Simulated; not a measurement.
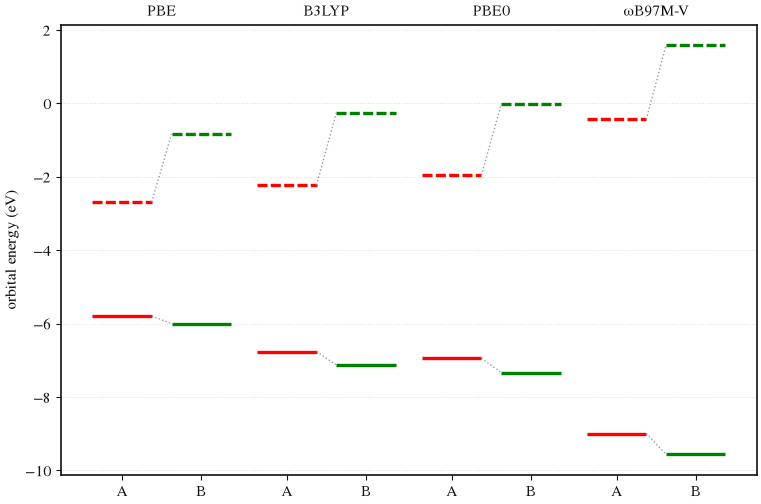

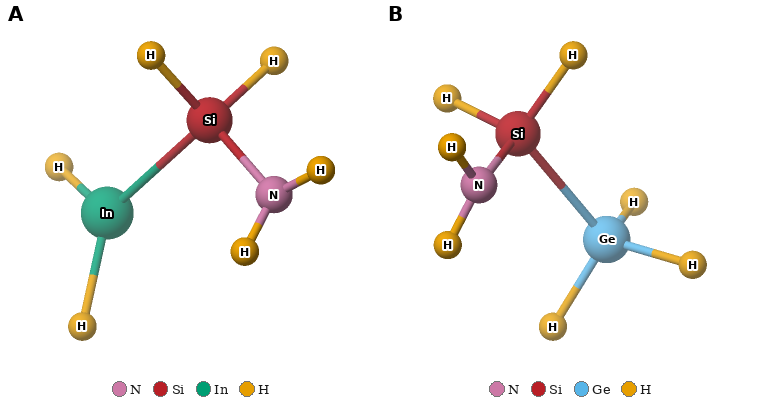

One change: A, InSiNH₆ (SMILES N[SiH2][InH2]), becomes B, GeSiNH₇ (SMILES N[SiH2][GeH3]). InH₂ on Si is replaced by GeH₃. HOMO (solid) and LUMO (dashed) computed in def2-TZVPP at PBE0-D4/def2-TZVP geometries, both minima by their frequencies, gas phase. Empty levels above zero depend strongly on the basis.

**What does the change do to HOMO and LUMO?**

PBE: the HOMO falls by 0.21 eV, the LUMO rises by 1.85 eV, and the separation goes from 3.10 to 5.17 eV. B3LYP: the HOMO falls by 0.37 eV, the LUMO rises by 1.97 eV, and the separation goes from 4.53 to 6.88 eV. PBE0: the HOMO falls by 0.39 eV, the LUMO rises by 1.94 eV, and the separation goes from 4.98 to 7.32 eV. ωB97M-V: the HOMO falls by 0.57 eV, the LUMO rises by 2.03 eV, and the separation goes from 8.56 to 11.15 eV.

**Do the functionals agree on the effect?**

They agree on the direction for both levels; the HOMO shift lies between −0.57 and −0.21 eV and the LUMO shift between 1.85 and 2.03 eV, while the separations themselves differ by up to 6.0 eV between functionals.

Note: core potentials past krypton; spin-orbit coupling is left out, and with In it can shift these values.
